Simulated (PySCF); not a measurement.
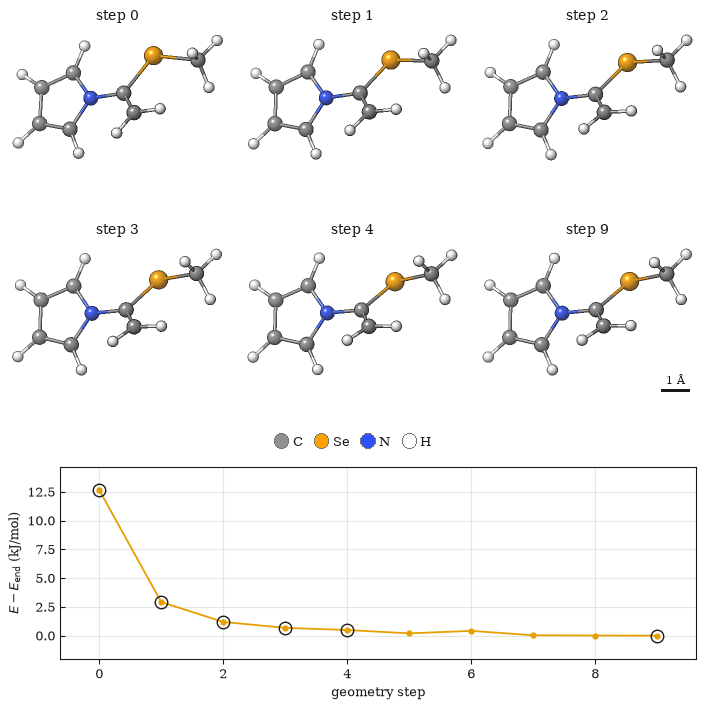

Frames of a relaxation of C$_{7}$H$_{9}$NSe, marked on the history of the run. Style: ball-and-stick. Shown from a free direction.

The start comes from GFN2-xTB.

Method: PySCF 2.14.0, density-fitted response routines, PBE0-D3(BJ)/def2-SVP geometry optimisation, gas phase. 

**Describe the path.**

Over 9 geometry steps the energy falls by 12.7 kJ/mol. The Se atom moves most after the best rigid fit: 0.58 Å. By element the largest moves are Se 0.58 Å, H 0.37 Å, C 0.16 Å, N 0.08 Å. Some distances before and after: C–Se 1.931 → 1.907 Å, C–H 1.072 → 1.088 Å, C–N 1.389 → 1.405 Å, C–C 1.413 → 1.424 Å. Among the angles between lasting bonds that change: C–C–Se 123.2° → 125.7°, C–Se–C 101.0° → 98.8°. From step 0 to 1: the Se atom moves most (0.25 Å), energy −9.73 kJ/mol. From step 1 to 2: H atoms move most (0.13 Å), energy −1.73 kJ/mol. From step 2 to 3: an H atom moves most (0.16 Å), energy −0.52 kJ/mol. From step 3 to 4: the Se atom moves most (0.09 Å), energy −0.19 kJ/mol. From step 4 to 9: an H atom moves most (0.08 Å), energy −0.49 kJ/mol.

| step | E − E(0), kJ/mol |
| --- | --- |
| 0 | 0.00 |
| 1 | -9.73 |
| 2 | -11.46 |
| 3 | -11.98 |
| 4 | -12.16 |
| 5 | -12.45 |
| 6 | -12.24 |
| 7 | -12.62 |
| 8 | -12.64 |
| 9 | -12.65 |

Time and hardware: the PBE0-D3(BJ)/def2-SVP geometry optimisation behind this (18 atoms in its input) took 10 min (wall time) on one thread (processor not recorded).
